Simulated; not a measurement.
## Electronic structure of CHBF₂ (SMILES [CH+]=[B-](F)F) in real space

The calculation's input:

```
crystal:
  periodic: [false, false, false]
  atoms:
    - {symbol: C, position_ang: [-0.679509, -1.491847, -0.980225]}
    - {symbol: B, position_ang: [0.822694, -1.346170, -1.150970]}
    - {symbol: F, position_ang: [1.317067, -0.399914, -1.941017]}
    - {symbol: F, position_ang: [1.653196, -2.066330, -0.405594]}
    - {symbol: H, position_ang: [-1.271166, -2.184534, -1.602195]}
basis:
  gaussian:
    orbitals: def2-TZVPD
output: {forces: true, orbitals: {seedname: orbitals}}
hamiltonian:
  xc: {name: PBE0}
```

Command:

```sh
dft run input.yaml --threads 1 --pin off --max-ram 2610MiB --events-out events.jsonl --progress --plain --runs-dir runs
```

Geometry: B3LYP-D3(BJ)/def2-SVP.

Computed with isolated molecule in a Gaussian basis; Kohn-Sham density functional theory, functional PBE0.

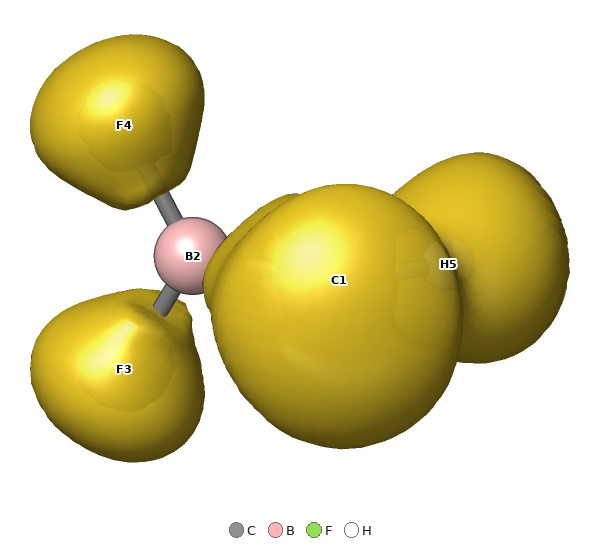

Figure 1. Isosurface of the ELF at 0.75 (yellow), seen at a tilt. Core shells and regions of very low density are left out.

### What do the ELF domains correspond to?

At this value the surface marks out two regions on F in which the atom's valence shell and bonds are merged and one joined region spread over several atoms (C, H), in which their bonds and any lone pairs are merged. Profiles from the grid: B–F (1.33 Å): the ELF peaks at about 0.85 between the atoms: a shared but strongly polarised pair. C–B (1.52 Å): the ELF peaks at about 1 between the atoms: a covalent bond.

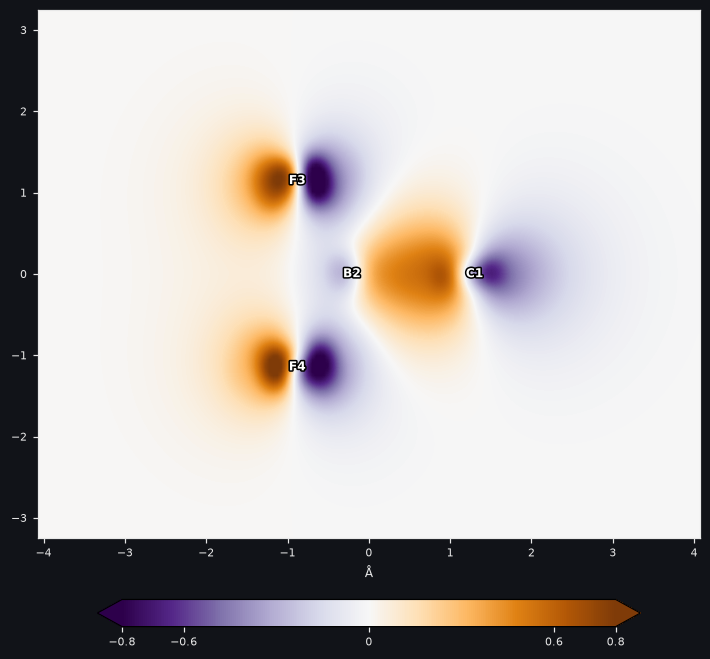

Figure 2. The HOMO−1 on the plane of atoms F3, B2 and F4 (values in Å⁻³ᐟ²; the overall sign is arbitrary).

### Describe this orbital and give its energy.

Its weight (Hirshfeld) is mainly on C1 (about 35 %), F3 (about 20 %), F4 (about 20 %), B2 (about 15 %) and H5 (about 10 %). Its energy is −11.53 eV.

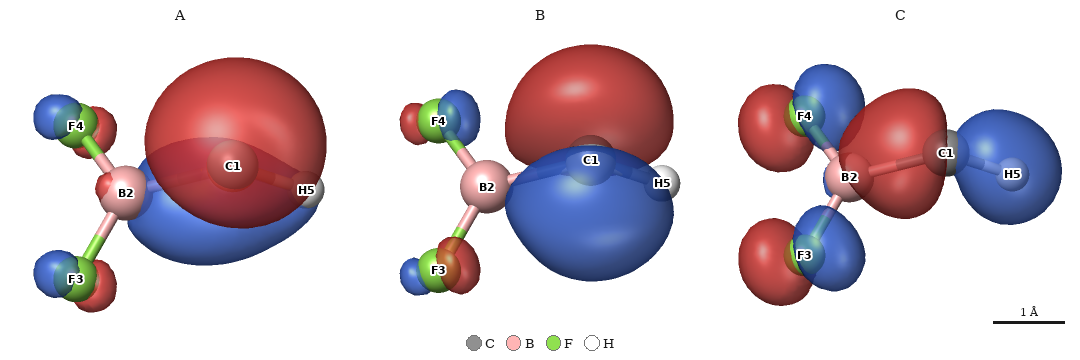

Figure 3. Three frontier orbitals at ±0.15 Å⁻³ᐟ² (red and blue are the two phases), in no order.

### Order the three orbitals by energy and name them.

C is the HOMO−1 (−11.53 eV). Its weight (Hirshfeld) is mainly on C1 (about 35 %), F3 (about 20 %), F4 (about 20 %), B2 (about 15 %) and H5 (about 10 %). A is the HOMO (−7.69 eV). It lies mainly on C1 (about 75 %) and B2 (about 15 %). B is the LUMO (−4.28 eV). It lies mainly on C1 (about 75 %) and H5 (about 5 %).

### What is the HOMO–LUMO gap?

3.41 eV between the orbital energies.

The run behind this (5 atoms in its input) took 9.6 s (wall time) on one thread of Intel Xeon at 2.5 GHz (Skylake/Cascade Lake). The host was shared with other jobs. The program was a development build.
